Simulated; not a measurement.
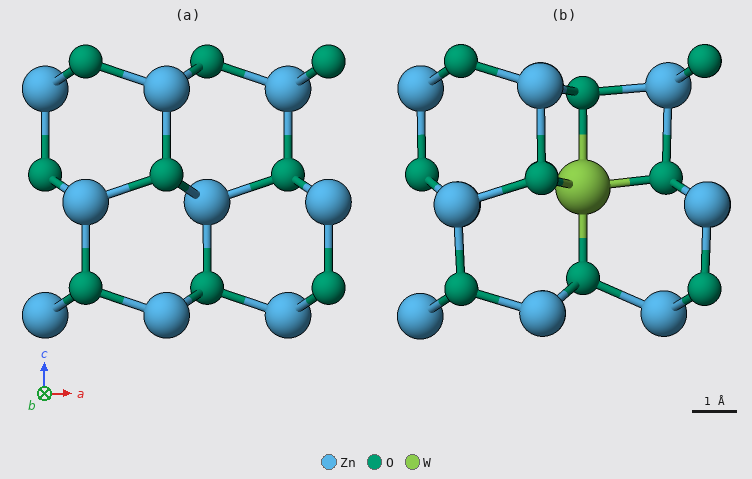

Left: perfect ZnO. Right: the same region with one point defect, after relaxing the atoms in a supercell of 96 sites. A ball-and-stick model of the atoms within 4.6 Å of one point, in a slice 4.2 Å thick across the line of sight, seen along the b axis.

These are results of DFT, PBEsol, PAW, plane waves, not measurements. Set-up: plane-wave cutoff 420 eV; k-point mesh 1 × 1 × 1; mesh shifted by (0.25, 0.25, 0.25); collinear spin. Fermi-Dirac smearing of 0.01 eV. The axes drawn are those of the host's conventional cell.

Question: Which defect is it?

Answer: A zinc atom is replaced by tungsten.

The charge state of the cell is 0.

Question: How does the lattice respond?

Answer: In the host the Zn atom has 4 O at 1.97 to 1.98 Å; the W atom ends with 5 O at 1.92 to 2.17 Å. Of the host's atoms, an oxygen atom moves furthest from its site, by 0.73 Å. The W atom itself moves 0.34 Å from where it was put. The cell's net moment is 2.00 μB.

Time and hardware: the PBEsol relaxation behind this (96 atoms in its input) took 16 s (wall time) on one NVIDIA GB200 GPU, with 8 threads of Arm Neoverse V2. The machine was shared, so the time is rough. The program was a development build.
